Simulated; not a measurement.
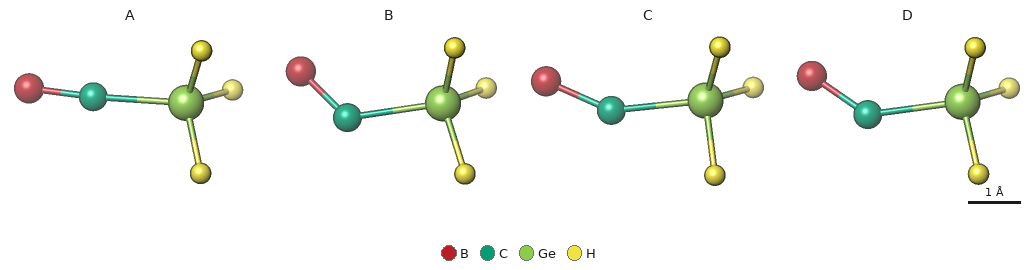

4 geometries from one relaxation of CH$_{3}$BGe, in shuffled order. A ball-and-stick model, seen at a tilt.

All numbers below come from RKS PBE0-D4/def2-TZVP. Set-up: force threshold 0.005 eV/Å; at most 200 steps.

Question: Put them in the order of the run, from the start to the converged end.

Answer: A, C, D, B. They are steps 0, 2, 5, 10, at +44.3 kJ/mol, +13.1 kJ/mol, +2.03 kJ/mol relative to the last. The atom that moves furthest after the best rigid fit is the C atom (0.44 Å). By element the largest moves are C 0.44 Å, B 0.42 Å, H 0.14 Å, Ge 0.04 Å. Some distances before and after: B–C 1.303 → 1.382 Å, Ge–H 1.499 → 1.545 Å, C–Ge 1.886 → 1.919 Å. Bond angles that change, for instance: B–C–Ge 176.2° → 128.3°, C–Ge–H 109.8° → 102.4°, C–Ge–H 110.1° → 112.8°. Over 9 accepted moves (10 points after the start) the energy falls by 44.3 kJ/mol. Largest force component: 1.8 eV/Å at the start, 0.0022 eV/Å at the end. The line search rejected the trial step at point 4 of the run, counted from 0.

Run time: the PBE0-D4/def2-TZVP relaxation behind this (6 atoms in its input) took 44 s of wall time on 2 threads of Arm Neoverse V1. The command was `dft run in.yaml --threads 2 --pin off --events-out ev --progress --plain --max-ram 4352MiB`. The host was shared, and the program was a development build.
